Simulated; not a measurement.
**CFSiSn (charge −1): density, localisation and related maps**

| atom | x (Å) | y (Å) | z (Å) |
| --- | --- | --- | --- |
| C | -0.8246 | -0.0603 | -0.1896 |
| F | 2.3291 | -0.6619 | -0.1160 |
| Si | -2.3468 | 0.6551 | -0.1005 |
| Sn | 0.5319 | -1.5651 | -0.5397 |

Geometry: r2SCAN-D4/def2-SVPD; core potentials replace the inner electrons of Sn.

Level of theory: isolated molecule in a Gaussian basis; Kohn-Sham density functional theory, functional PBE0.

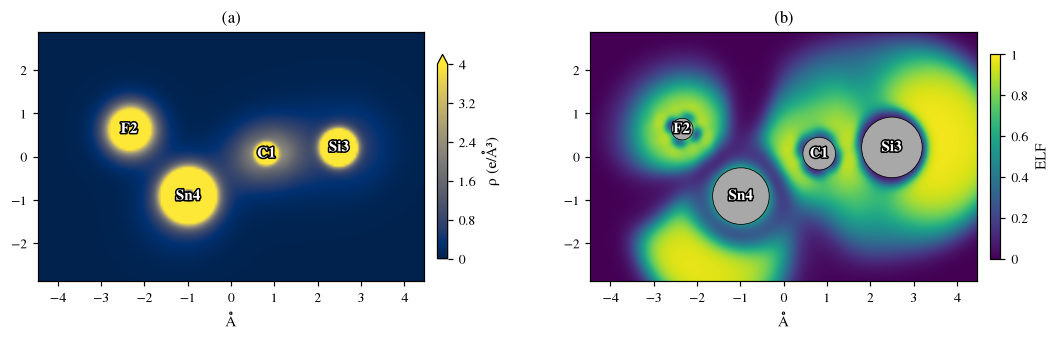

Figure 1. (a) electron density; (b) electron localisation function on the molecular plane. Grey discs cover the atomic cores in the ELF map.

Describe what can be read from this map.

The section cuts through C, F, Si and Sn sites. C–Si (1.68 Å): ρ is about 1.2 e/Å³ halfway; the ELF peaks at about 0.90 between the atoms, as expected for localised, covalent bonding. Sn–F (2.06 Å): ρ is about 0.6 e/Å³ halfway; the ELF peaks at about 0.80 in the valence shell of F, 0.5 Å from its nucleus, and drops to about 0.15 between the two atoms. C–Sn (2.06 Å): ρ is about 0.79 e/Å³ halfway; the ELF peaks at about 0.90 in the valence shell of C, 0.7 Å from its nucleus, and drops to about 0.20 between the two atoms. The ELF also peaks beside F2 and Si3, away from the bonds: lone-pair regions.

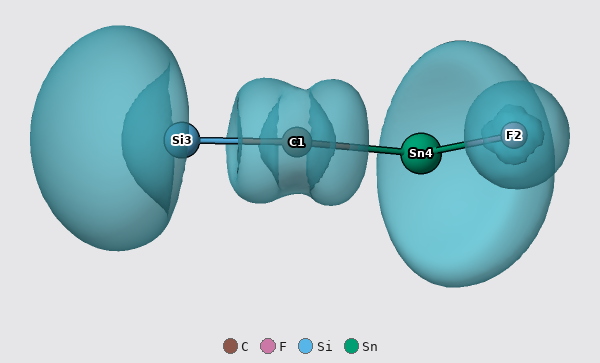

Figure 2. Isosurface of the electron localisation function at 0.75 (cyan), seen from one side. Only the valence region is drawn (cores and ρ < 0.01 e/Å³ removed).

Describe the localisation domains.

At this value the surface marks out one region on C in which the atom's valence shell and bonds are merged, one lobe on Si, pointing away from the bonds (lone pairs), one lobe on Sn, pointing away from the bonds (lone pairs) and one region wrapped around F (its valence shell).

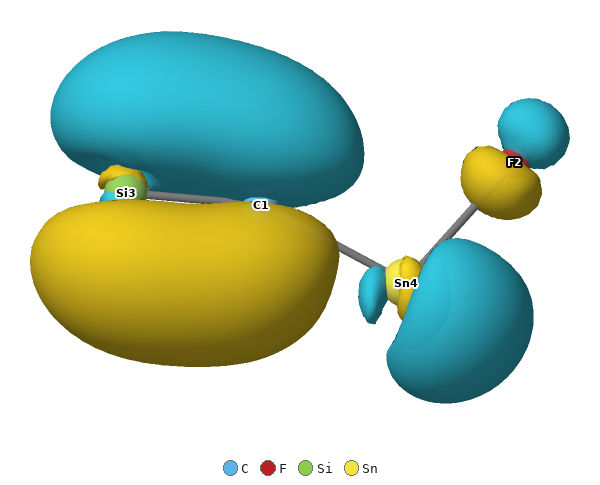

Figure 3. The HOMO at ±0.08 Å⁻³ᐟ² (yellow and cyan are the two phases), seen at a tilt.

Describe this orbital and give its energy.

Its weight (Hirshfeld) is mainly on C1 (about 40 %), Si3 (about 40 %) and Sn4 (about 15 %); it is symmetric in the molecular plane (an in-plane orbital: σ, lone-pair or in-plane π type). Its energy is −1.54 eV.

Cost: the run behind this (4 atoms in its input) took 19 s (wall time) on one thread of AMD EPYC (Zen 3). Command: `dft run input.yaml --threads 1 --pin off --max-ram 2610MiB --events-out events.jsonl --progress --plain --runs-dir runs`. The host was shared with other jobs. The program was a development build.
